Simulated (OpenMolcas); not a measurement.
CH5InO2 (SMILES [CH3][In]([OH])[OH]): methods side by side

The species is CH5InO2 (9 atoms), meant as a singlet with charge 0. SMILES: `[CH3][In]([OH])[OH]`. The shape is that of a PBE0-D4/def2-TZVP optimisation. This is one conformer, not always the lowest.

```xyz
9

C    -0.0866    0.9202   -1.3662
In    0.1229   -0.3361    0.3378
O     1.4408   -1.8060    0.5009
O    -0.8986   -0.3129    2.0486
H    -1.1264    0.9292   -1.6928
H     0.2121    1.9363   -1.1077
H     0.5475    0.5489   -2.1698
H     1.3655   -2.2434    1.3531
H    -1.5771    0.3637    2.0961
```

Each level gives the energy change with the C1–H6 bond stretched from 1.090 to 1.962 Å (eV). The values are calculated.

| level | kind | program | value (eV) | CPU time (all runs) |
| --- | --- | --- | --- | --- |
| SVWN5/def2-SVP (core potential) (restricted) | LDA | OpenMolcas | 3.27 | 1.9 min |
| BLYP/def2-SVP (core potential) (restricted) | GGA | OpenMolcas | 3.11 | 2.6 min |
| revPBE/def2-SVP (core potential) (restricted) | GGA | OpenMolcas | 3.19 | 2.6 min |
| TPSS/def2-SVP (core potential) (restricted) | meta-GGA | OpenMolcas | 3.28 | 3.3 min |
| r2SCAN/def2-SVP (core potential) (restricted) | meta-GGA | OpenMolcas | 3.40 | 3 min |
| M06-2X/def2-SVP (core potential) (restricted) | hybrid meta-GGA | OpenMolcas | 3.56 | 1.7 min |
| PBE0/def2-SVP (core potential) (restricted) | global hybrid | OpenMolcas | 3.51 | 1.9 min |
| B2PLYP/def2-SVP (core potential) (restricted) | double hybrid | OpenMolcas | 3.45 | 85 s |

The first shape isn't each level's own minimum. The values span 3.11 to 3.56 eV. Times are those of the runs behind each value, whatever else they computed, on shared processors: orders of magnitude only.

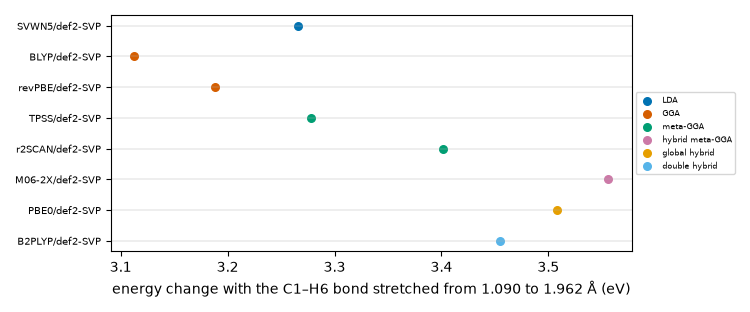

The values of the table, level by level.

Hardware for the timed runs behind this: one thread of AMD EPYC 7R43 (Zen 3). The hosts were shared with other jobs.
